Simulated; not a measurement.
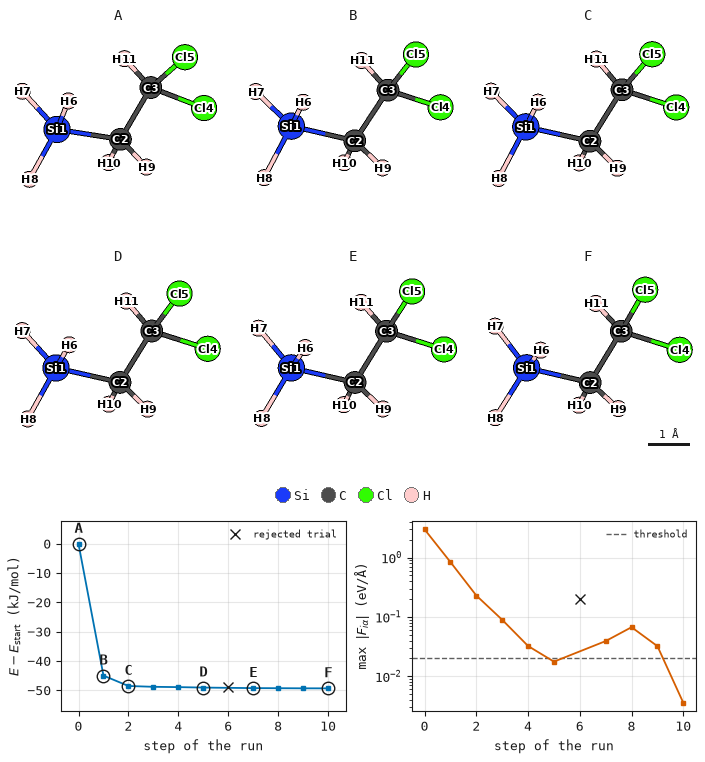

Frames of a relaxation of C2H6Cl2Si, marked on the history of the run. Style: ball-and-stick. Shown from a free direction.

The run prepares the start of a later molecular dynamics calculation, from a guessed geometry.

These are results of an electronic-structure code, RKS revPBE/STO-3G, not measurements. Settings: no spin polarisation; force threshold 0.02 eV/Å; at most 40 steps.

Question: What happens along the run?

Answer: Over 9 accepted moves (10 points after the start) the energy falls by 49.3 kJ/mol. Largest force component: 3 eV/Å at the start, 0.0036 eV/Å at the end. The line search rejected the trial step at point 6 of the run, counted from 0. The forces were under the threshold at step 5 (counted from 0), but the run went on from there. The atom that moves furthest after the best rigid fit is Cl5 (0.32 Å). Largest moves by element: Cl 0.32 Å, H 0.25 Å, Si 0.12 Å, C 0.08 Å. Some distances before and after: Si1–H6 1.544 → 1.456 Å, C3–Cl5 1.779 → 1.866 Å, Si1–C2 1.834 → 1.908 Å, C3–H11 1.062 → 1.119 Å. Among the angles between lasting bonds that change: Cl4–C3–H11 110.6° → 105.1°, Si1–C2–H10 104.2° → 109.4°, C2–Si1–H8 112.5° → 107.5°. From step 0 to 1: Cl5 moves most (0.15 Å), energy −44.9 kJ/mol. From step 1 to 2: Cl and H atoms move most (0.04 Å), energy −3.54 kJ/mol. From step 2 to 5: Cl5 moves most (0.08 Å), energy −0.54 kJ/mol. From step 5 to 7: Cl and H atoms move most (0.09 Å), energy −0.18 kJ/mol. From step 7 to 10: H7 moves most (0.08 Å), energy −0.08 kJ/mol.

```tsv
step	E − E(0), kJ/mol	largest force component, eV/Å	note
0	0.00	2.9712	
1	-44.95	0.8368	
2	-48.49	0.2289	
3	-48.77	0.0893	
4	-48.88	0.0323	
5	-49.03	0.0176	
6	-48.92	0.2003	rejected
7	-49.22	0.0392	
8	-49.25	0.0671	
9	-49.29	0.0321	
10	-49.30	0.0036
```

Limits of the set-up: STO-3G is a minimal basis, so the numbers are rough.

Time and hardware: the revPBE/STO-3G relaxation behind this (11 atoms in its input) took 43 s (wall time) on one thread of Intel Xeon Platinum 8259CL (Skylake/Cascade Lake), with a peak memory of 0.14 GiB. Launch command: `dft run input.yaml --threads 1 --pin off --max-ram 2048MiB --backend cpu --events-out ev --progress --plain --runs-dir out`. The host was shared with other jobs. The program was a development build.
